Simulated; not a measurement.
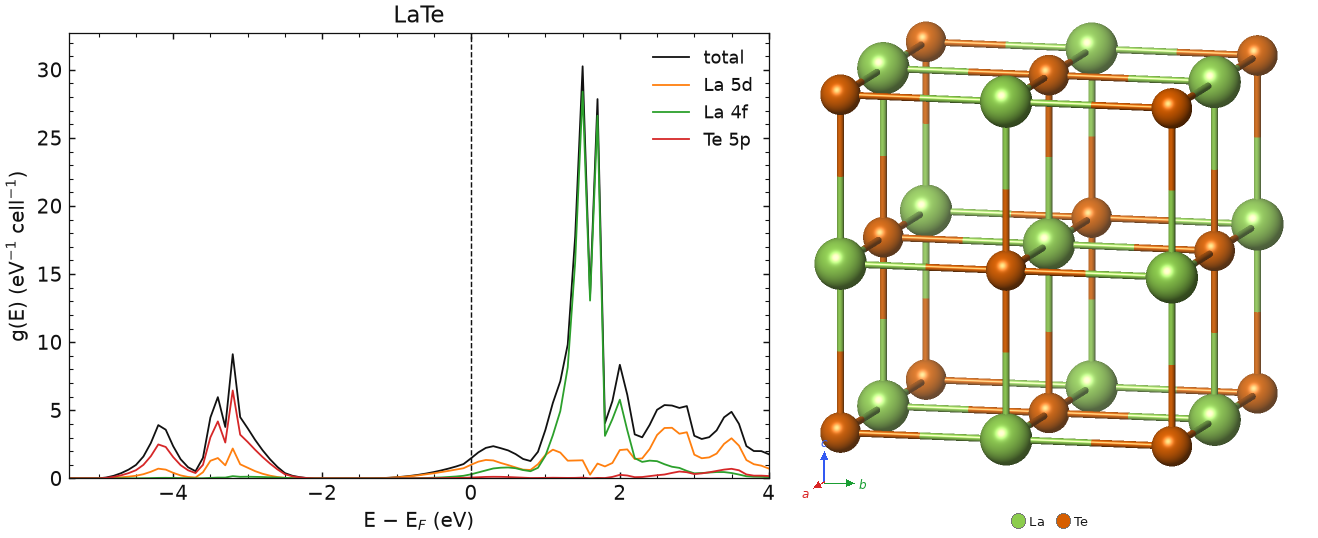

Density of states, beside the structure. Energies are counted from the Fermi level. The partial curves are projected on Löwdin-orthogonalised atomic shells.

System: LaTe, space group Fm-3m (No. 225), 2 atoms in the cell, rocksalt type.

```cif
data_structure
_symmetry_space_group_name_H-M 'Fm-3m'
_symmetry_Int_Tables_number 225
_cell_length_a 6.4220
_cell_length_b 6.4220
_cell_length_c 6.4220
_cell_angle_alpha 90.000
_cell_angle_beta 90.000
_cell_angle_gamma 90.000
_cell_volume 264.86
loop_
_atom_site_label
_atom_site_type_symbol
_atom_site_symmetry_multiplicity
_atom_site_Wyckoff_symbol
_atom_site_fract_x
_atom_site_fract_y
_atom_site_fract_z
_atom_site_occupancy
La1 La 4 b 0.50000 0.00000 0.00000 1
Te1 Te 4 a 0.00000 0.00000 0.00000 1
```

Method: DFT PBE, scalar-relativistic, plane waves, PAW, no spin polarisation, 4×4×4 k mesh, 420 eV cutoff, Gaussian smearing of 0.05 eV.

### Metal or insulator, and how many states lie at the Fermi level?

It is a metal. The density of states at the Fermi level isn't well fixed here: it changes fast, and within 0.3 eV it runs from 0.72 to 2.4 per eV and cell.

### Where is the centre of the La 4f band?

Over the range shown, the centre of the La 4f weight lies 1.6 eV above the Fermi level, and the shell is essentially empty.

### Where is the tallest peak in the window, and which states make it?

The tallest peak in the window is at 1.5 eV; by projected weight it is La 4f almost alone.

The k mesh is coarse, so the curve is spiky and fine features aren't converged.

The PBE single point behind this (2 atoms in its input) took 0.71 s (wall time) on 4 threads of Arm Neoverse V1, with a peak memory of 0.35 GiB. Launch command: `dft run input.yaml --threads 4 --pin off --max-ram 6144MiB --backend cpu --events-out ev --progress --plain --runs-dir out`. The host was shared with other jobs. The program was a development build.
